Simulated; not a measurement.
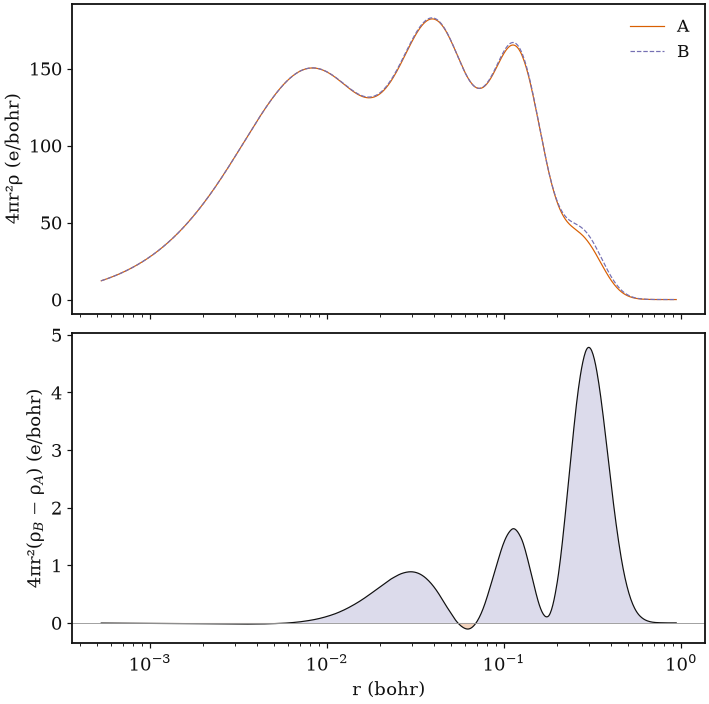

Two charge states of americium were computed: Am⁵⁹⁺ in [Kr]; Am⁶⁰⁺ in [Ar] 3d10 4s2 4p5 (4p1/2: 2, 4p3/2: 3). All numbers are computed, not measured: Dirac Kohn-Sham, Slater X-alpha with alpha = 0.667, spin-unpolarised, spherical densities, point nucleus (the in-house radial solver).

The plot shows both radial densities and the radial density of run B less that of run A; on the logarithmic r axis, areas aren't charges.

> Assign A and B and describe the change of the density.

A is Am⁶⁰⁺ in [Ar] 3d10 4s2 4p5 (4p1/2: 2, 4p3/2: 3); B is Am⁵⁹⁺ in [Kr]. B holds 1.0 electrons more than A where the difference is positive (most at r = 0.30 bohr) and hardly less anywhere, a net change of +1. The energy of B less that of A is −3960 eV.

Two timed runs behind this took 0.09 s of wall time each, on one thread (processor not recorded).
